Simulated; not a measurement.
**Zr2Cl3: geometry relaxation (part 1 of 2)**

- system: Zr2Cl3 (Pn-3m, 10 atoms in the cell)
- method: DFT PBE, scalar-relativistic, plane waves, PAW, no spin polarisation

The structure was made by swapping elements on the sites of another compound; it need not be a known phase. It belongs to a series of runs on one base structure; here: Mg3P2 type (Pn-3m, No. 224).

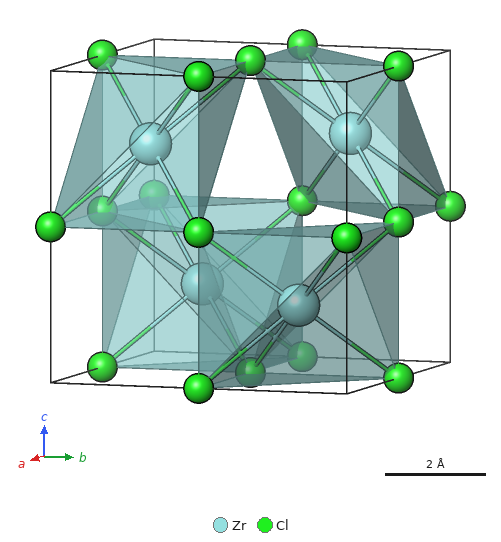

**Figure 1.** The input geometry (polyhedral view of the cell of the calculation, seen slightly off an axis; polyhedra are completed across the faces of the cell).

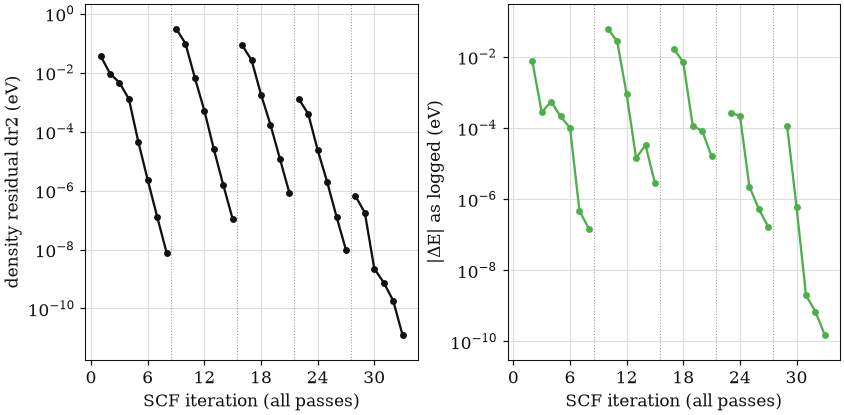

**Figure 2.** Convergence of the self-consistent field: density residual dr2 and size of the energy change against the SCF iteration. The dotted lines part the SCF passes of the relaxation: geometry steps, rejected trials and re-solves on a re-selected basis. The 5 passes take 6 to 8 iterations each, 33 in all.

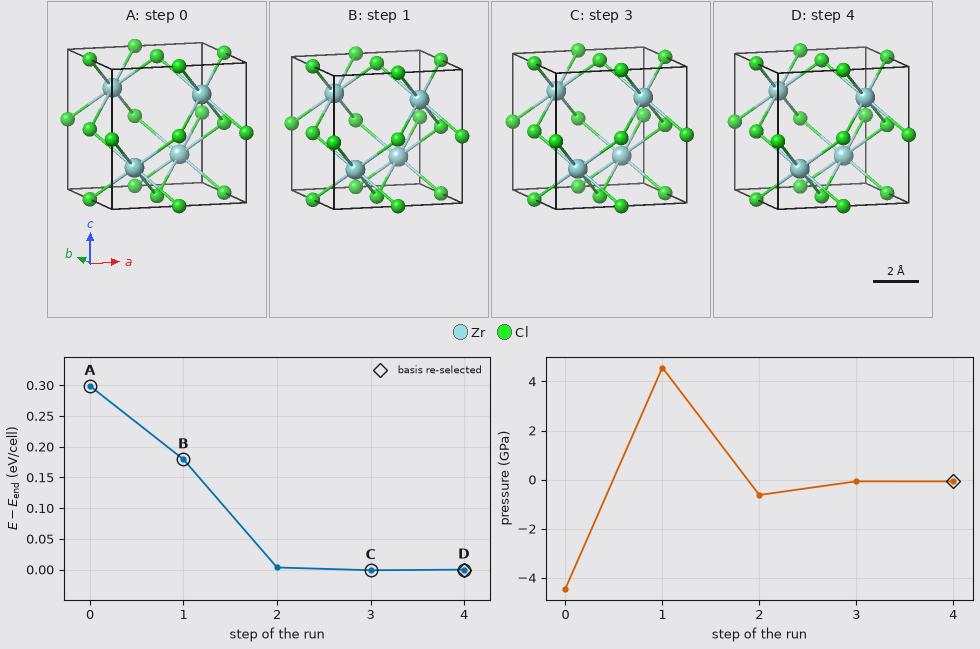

**Figure 3.** Frames of the relaxation (ball-and-stick view of the cell of the calculation, seen slightly off an axis) above the curves, on which the letters mark them (the first geometry is step 0 here and step 1 in the log).

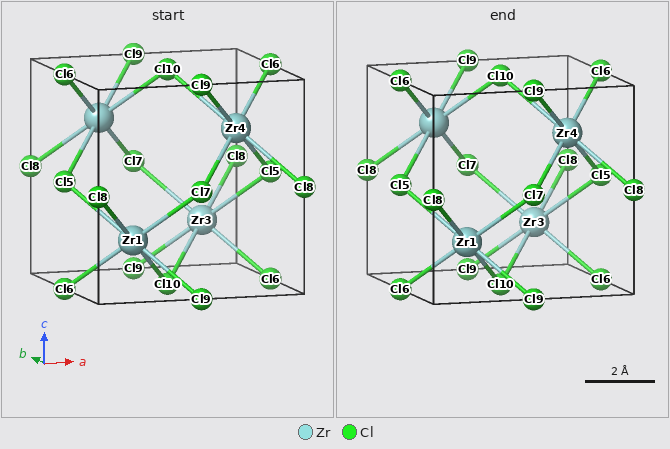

**Figure 4.** Before (left) and after (right) the relaxation, at one scale (ball-and-stick view of the cell of the calculation, seen slightly off an axis). Over 3 geometry steps the energy falls by 0.300 eV per cell of the calculation. All forces vanish by symmetry, so only the cell relaxes. The pressure goes from −4.44 to −0.07 GPa. The atoms keep their places relative to the cell (all moves are under 0.005 Å). Cell: a = b = c 6.323 → 6.155 Å (−2.7 %). Volume −7.8 %. Among the contacts that change: Zr1–Cl10 2.738 → 2.665 Å. The space group stays Pn-3m (No. 224). A last SCF at the same geometry on a re-selected plane-wave basis shifts the energy by +1.0 meV per cell of the calculation. (Atoms are counted from 1 in the order of the input.)

The input that produced these results follows, with the program's output.

## The input
```yaml
crystal:
  lattice:
    - [6.3232057353, 0.0, 0.0]
    - [0.0, 6.3232057353, 0.0]
    - [0.0, 0.0, 6.3232057353]
  atoms:
    - { symbol: Zr, position: [0.25, 0.25, 0.25] }
    - { symbol: Zr, position: [0.25, 0.75, 0.75] }
    - { symbol: Zr, position: [0.75, 0.75, 0.25] }
    - { symbol: Zr, position: [0.75, 0.25, 0.75] }
    - { symbol: Cl, position: [0.0, 0.5, 0.5] }
    - { symbol: Cl, position: [0.0, 0.5, 0.0] }
    - { symbol: Cl, position: [0.5, 0.0, 0.5] }
    - { symbol: Cl, position: [0.0, 0.0, 0.5] }
    - { symbol: Cl, position: [0.5, 0.0, 0.0] }
    - { symbol: Cl, position: [0.5, 0.5, 0.0] }
basis:
  ecutwfc: 420
kpoints:
  mp_grid: { grid: [4, 4, 4] }
hamiltonian:
  xc: pbe
scf:
  occupations: { method: gaussian, width: 0.1 }
  lower_state_search: "off"
output:
  forces: true
  stress: true
  eigenvalues: true
relax:
  adjacent_minimum: "off"
  f_tol: 0.04
  max_steps: 70
  cell: { stress_tol: 0.4 }
```

Run as:
```bash
dft run input.yaml --threads 1 --pin off --max-ram 2560MiB --backend cpu --events-out ev --progress --plain --runs-dir out
```

## What the program printed
```
Engine: dft, aarch64-unknown-linux-gnu
Pseudopotentials: kind: paw
Pseudopotential: Zr, paw, valence charge 12, recommended cutoff 420 eV (normal), Zr.paw
Pseudopotential: Cl, paw, valence charge 7, recommended cutoff 420 eV (normal), Cl.paw
Functional definition: PBE
  parameter kappa = 0.804
  parameter beta = 0.06672455060314922
  exchange = pbe_x(kappa = kappa, mu = beta*pi^2/3)
  correlation = pbe_c(beta = beta)
Crystal: 10 atoms, lattice volume = 252.820 Å³
Basis set: ecut = 420 eV, 4945 PW (Γ), exchange–correlation on 90×90×90 points (8 copies of the dense FFT grid, shifted against one another)
Bands: 55, of which v1, the nominal top of the filled ones, is band 45 counted from 1 (44 counted from 0)
Symmetry: 48 space group operations
Space group: Pn-3m (ITA 224), of the structure as read, at distance tolerance 6.3e-5 Å
k-points: 10 of 64
Non-local potential: Zr, projectors of the file, l = 0: 3, l = 1: 2, l = 2: 2, l = 3: 2
Non-local potential: Cl, projectors of the file, l = 0: 2, l = 1: 2, l = 2: 2
PAW form: soft (Blöchl's): semilocal exchange-correlation on the pseudo side does not see the compensation charge
PAW one-centre angular grid: Zr, 590 points (default); XC on 64 Gauss nodes
PAW one-centre angular grid: Cl, 110 points (default); XC on 64 Gauss nodes
Initial density: superposition of atomic densities (neutral atoms: chi_scale 0, normalization atom), corrected by the library's trained network
Initial wavefunctions: pseudopotential atomic-orbital guess
Functional: x = pbe(κ = 0.804, μ = 0.2195149727645171), c = pbe(β = 0.06672455060314922)
SCF iter   1: F=—  HF=-23218.048587 eV  |F-HF|=—  |Δ(HF+E_count)|=         —  Δρ=4.08e-3  dr2=3.74e-2  ethr=1.77e-3  ⟨swp⟩=5.0  Hψ=2131  notcnv=0
preconditioner: auto → LDOS  [metal: Δε(μ)=0.020 eV  Ē_g=5.911 eV  σ=0.100 eV  W_gap=0.11  n_scr=56 (ndim 8)  ℏωp=15.8 eV  f_vac=0.021  D(μ)=25.65/eV (n_scr^D=340)  β→1.0]
SCF iter   2: F=—  HF=-23218.056321 eV  |F-HF|=—  |Δ(HF+E_count)|=   7.73e-3  Δρ=1.38e-3  dr2=9.29e-3  ethr=4.16e-5  ⟨swp⟩=3.0  Hψ=1123  notcnv=0
SCF iter   3: F=—  HF=-23218.056595 eV  |F-HF|=—  |Δ(HF+E_count)|=   2.74e-4  Δρ=1.02e-3  dr2=4.56e-3  ethr=1.03e-5  ⟨swp⟩=2.0  Hψ=610  notcnv=0
SCF iter   4: F=—  HF=-23218.056041 eV  |F-HF|=—  |Δ(HF+E_count)|=   5.54e-4  Δρ=5.77e-4  dr2=1.28e-3  ethr=5.07e-6  ⟨swp⟩=2.0  Hψ=764  notcnv=0
SCF iter   5: F=—  HF=-23218.055831 eV  |F-HF|=—  |Δ(HF+E_count)|=   2.10e-4  Δρ=1.28e-4  dr2=4.54e-5  ethr=1.42e-6  ⟨swp⟩=3.0  Hψ=1087  notcnv=0
SCF iter   6: F=—  HF=-23218.055730 eV  |F-HF|=—  |Δ(HF+E_count)|=   1.01e-4  Δρ=2.74e-5  dr2=2.28e-6  ethr=5.05e-8  ⟨swp⟩=2.0  Hψ=772  notcnv=0
SCF iter   7: F=—  HF=-23218.055730 eV  |F-HF|=—  |Δ(HF+E_count)|=   4.72e-7  Δρ=6.94e-6  dr2=1.29e-7  ethr=2.54e-9  ⟨swp⟩=2.2  Hψ=981  notcnv=0
SCF iter   8: F=-23218.055730 eV  HF=-23218.055730 eV  |F-HF|=4.75e-9  |Δ(HF+E_count)|=   1.45e-7  Δρ=1.70e-6  dr2=7.81e-9  ethr=1.11e-10  ⟨swp⟩=10.3  Hψ=2124  notcnv=0
SCF 1 converged in 8 iterations: F = -23218.055730 eV  dr2 = 7.81e-9
  greatest PAW one-centre occupation: 0.996 electrons in one spin orbital (limit 2), on the Zr atom at site 3 (counted from 0), in its partial waves of l = 0
relax step   1: F+E_penalty+E_count = -23218.05573040 eV  Δ(F+E_penalty+E_count) = +0.000e0 eV  max|allowed force component| = 1.735e-18 eV/Å  Δτ_max = 0.0000 Å  P = -4.441 GPa  Ω = 252.820 Å³  (8 SCF iters, dr2 threshold 1.00e-7 eV, accepted)
Crystal: 10 atoms, lattice volume = 219.462 Å³
Basis set: ecut = 420 eV, 4337 PW (Γ), exchange–correlation on 90×90×90 points (8 copies of the dense FFT grid, shifted against one another)
Initial density: handed on by an earlier stage of this run
Initial wavefunctions: those handed on with the density
iter 1 solved again at ethr=3.40e-4 eV; its pass at ethr=3.10e-3 eV (dr2=3.06e-1 eV) is discarded
SCF iter   1: F=—  HF=-23218.265660 eV  |F-HF|=—  |Δ(HF+E_count)|=         —  Δρ=8.41e-3  dr2=3.12e-1  ethr=3.40e-4  ⟨swp⟩=1.0  Hψ=2581  notcnv=0
preconditioner: auto → Kerker (q_TF=auto, 2.352 Å⁻¹)  [metal: Δε(μ)=0.005 eV  Ē_g=8.866 eV  σ=0.100 eV  W_gap=0.03  n_scr=56 (ndim 8)  ℏωp=19.1 eV  f_vac=0.000  D(μ)=22.24/eV (n_scr^D=256)]
SCF iter   2: F=—  HF=-23218.203142 eV  |F-HF|=—  |Δ(HF+E_count)|=   6.25e-2  Δρ=4.63e-3  dr2=9.60e-2  ethr=3.40e-4  ⟨swp⟩=2.0  Hψ=684  notcnv=0
SCF iter   3: F=—  HF=-23218.176044 eV  |F-HF|=—  |Δ(HF+E_count)|=   2.71e-2  Δρ=1.13e-3  dr2=6.51e-3  ethr=1.07e-4  ⟨swp⟩=2.0  Hψ=769  notcnv=0
SCF iter   4: F=—  HF=-23218.175163 eV  |F-HF|=—  |Δ(HF+E_count)|=   8.81e-4  Δρ=3.49e-4  dr2=5.12e-4  ethr=7.24e-6  ⟨swp⟩=2.1  Hψ=788  notcnv=0
SCF iter   5: F=—  HF=-23218.175178 eV  |F-HF|=—  |Δ(HF+E_count)|=   1.44e-5  Δρ=9.46e-5  dr2=2.55e-5  ethr=5.69e-7  ⟨swp⟩=2.6  Hψ=822  notcnv=0
SCF iter   6: F=—  HF=-23218.175210 eV  |F-HF|=—  |Δ(HF+E_count)|=   3.27e-5  Δρ=2.29e-5  dr2=1.55e-6  ethr=2.83e-8  ⟨swp⟩=2.0  Hψ=772  notcnv=0
SCF iter   7: F=-23218.175213 eV  HF=-23218.175213 eV  |F-HF|=3.54e-8  |Δ(HF+E_count)|=   2.78e-6  Δρ=5.47e-6  dr2=1.08e-7  ethr=1.11e-9  ⟨swp⟩=8.2  Hψ=2215  notcnv=0
SCF 2 converged in 7 iterations: F = -23218.175213 eV  dr2 = 1.08e-7
relax step   2: F+E_penalty+E_count = -23218.17521329 eV  Δ(F+E_penalty+E_count) = -1.195e-1 eV  max|allowed force component| = 1.700e-17 eV/Å  Δτ_max = 0.0000 Å  P = +4.566 GPa  Ω = 219.462 Å³  energy of the carried Pulay correction = +1.847e-3 eV  (7 SCF iters, dr2 threshold 1.00e-6 eV, accepted)
Crystal: 10 atoms, lattice volume = 235.194 Å³
Basis set: ecut = 420 eV, 4625 PW (Γ), exchange–correlation on 90×90×90 points (8 copies of the dense FFT grid, shifted against one another)
iter 1 solved again at ethr=9.12e-5 eV; its pass at ethr=3.10e-3 eV (dr2=8.21e-2 eV) is discarded
SCF iter   1: F=—  HF=-23218.374912 eV  |F-HF|=—  |Δ(HF+E_count)|=         —  Δρ=4.13e-3  dr2=8.45e-2  ethr=9.12e-5  ⟨swp⟩=1.1  Hψ=2686  notcnv=0
preconditioner: auto → Kerker (q_TF=auto, 2.325 Å⁻¹)  [metal: Δε(μ)=0.019 eV  Ē_g=6.252 eV  σ=0.100 eV  W_gap=0.11  n_scr=56 (ndim 8)  ℏωp=16.4 eV  f_vac=0.008  D(μ)=23.03/eV (n_scr^D=304)]
SCF iter   2: F=—  HF=-23218.358298 eV  |F-HF|=—  |Δ(HF+E_count)|=   1.66e-2  Δρ=2.31e-3  dr2=2.65e-2  ethr=9.12e-5  ⟨swp⟩=2.0  Hψ=644  notcnv=0
SCF iter   3: F=—  HF=-23218.351263 eV  |F-HF|=—  |Δ(HF+E_count)|=   7.03e-3  Δρ=5.75e-4  dr2=1.80e-3  ethr=2.94e-5  ⟨swp⟩=2.0  Hψ=759  notcnv=0
SCF iter   4: F=—  HF=-23218.351149 eV  |F-HF|=—  |Δ(HF+E_count)|=   1.14e-4  Δρ=1.87e-4  dr2=1.72e-4  ethr=2.00e-6  ⟨swp⟩=2.1  Hψ=743  notcnv=0
SCF iter   5: F=—  HF=-23218.351066 eV  |F-HF|=—  |Δ(HF+E_count)|=   8.32e-5  Δρ=5.84e-5  dr2=1.20e-5  ethr=1.91e-7  ⟨swp⟩=2.0  Hψ=762  notcnv=0
SCF iter   6: F=-23218.351084 eV  HF=-23218.351082 eV  |F-HF|=1.59e-6  |Δ(HF+E_count)|=   1.59e-5  Δρ=1.71e-5  dr2=8.41e-7  ethr=1.11e-9  ⟨swp⟩=6.0  Hψ=2584  notcnv=0
SCF 3 converged in 6 iterations: F = -23218.351084 eV  dr2 = 8.41e-7
relax step   3: F+E_penalty+E_count = -23218.35108374 eV  Δ(F+E_penalty+E_count) = -1.759e-1 eV  max|allowed force component| = 1.041e-17 eV/Å  Δτ_max = 0.0000 Å  P = -0.624 GPa  Ω = 235.194 Å³  energy of the carried Pulay correction = +9.445e-4 eV  (6 SCF iters, dr2 threshold 1.00e-6 eV, accepted)
Crystal: 10 atoms, lattice volume = 233.184 Å³
Basis set: ecut = 420 eV, 4553 PW (Γ), exchange–correlation on 90×90×90 points (8 copies of the dense FFT grid, shifted against one another)
iter 1 solved again at ethr=1.97e-6 eV; its pass at ethr=3.10e-3 eV (dr2=1.77e-3 eV) is discarded
SCF iter   1: F=—  HF=-23218.356070 eV  |F-HF|=—  |Δ(HF+E_count)|=         —  Δρ=5.10e-4  dr2=1.27e-3  ethr=1.97e-6  ⟨swp⟩=2.0  Hψ=2417  notcnv=0
preconditioner: auto → Kerker (q_TF=auto, 2.328 Å⁻¹)  [metal: Δε(μ)=0.020 eV  Ē_g=6.185 eV  σ=0.100 eV  W_gap=0.11  n_scr=56 (ndim 8)  ℏωp=16.5 eV  f_vac=0.005  D(μ)=23.30/eV (n_scr^D=304)]
SCF iter   2: F=—  HF=-23218.355808 eV  |F-HF|=—  |Δ(HF+E_count)|=   2.63e-4  Δρ=2.86e-4  dr2=4.00e-4  ethr=1.41e-6  ⟨swp⟩=2.0  Hψ=599  notcnv=0
SCF iter   3: F=—  HF=-23218.355586 eV  |F-HF|=—  |Δ(HF+E_count)|=   2.22e-4  Δρ=6.91e-5  dr2=2.39e-5  ethr=4.44e-7  ⟨swp⟩=2.0  Hψ=777  notcnv=0
SCF iter   4: F=—  HF=-23218.355583 eV  |F-HF|=—  |Δ(HF+E_count)|=   2.25e-6  Δρ=2.00e-5  dr2=1.99e-6  ethr=2.65e-8  ⟨swp⟩=2.4  Hψ=781  notcnv=0
iter 5 did not close the SCF: its close was put off for the readings that it lacked (scf_convergence_deferred on its scf_iter line)
SCF iter   5: F=-23218.355584 eV  HF=-23218.355584 eV  |F-HF|=1.54e-7  |Δ(HF+E_count)|=   5.27e-7  Δρ=6.19e-6  dr2=1.30e-7  ethr=2.21e-9  ⟨swp⟩=2.6  Hψ=868  notcnv=0
SCF iter   6: F=-23218.355584 eV  HF=-23218.355584 eV  |F-HF|=1.75e-8  |Δ(HF+E_count)|=   1.67e-7  Δρ=1.78e-6  dr2=9.67e-9  ethr=1.45e-10  ⟨swp⟩=2.1  Hψ=1750  notcnv=0
SCF 4 converged in 6 iterations: F = -23218.355584 eV  dr2 = 9.67e-9
relax step   4: F+E_penalty+E_count = -23218.35558413 eV  Δ(F+E_penalty+E_count) = -4.500e-3 eV  max|allowed force component| = 1.076e-17 eV/Å  Δτ_max = 0.0000 Å  P = -0.070 GPa  Ω = 233.184 Å³  energy of the carried Pulay correction = +1.057e-3 eV  (6 SCF iters, dr2 threshold 9.74e-7 eV, accepted)
Initial wavefunctions: pseudopotential atomic-orbital guess (no wavefunctions were taken with the density)
iter 1 solved again at ethr=8.64e-8 eV; its pass at ethr=3.10e-3 eV (dr2=7.78e-5 eV) is discarded
```

Run time: the PBE cell relaxation behind this (10 atoms in its input) took 67 s of wall time on one thread of Arm Neoverse V1, with a peak memory of 0.52 GiB. The host was shared with other jobs. The program was a development build.
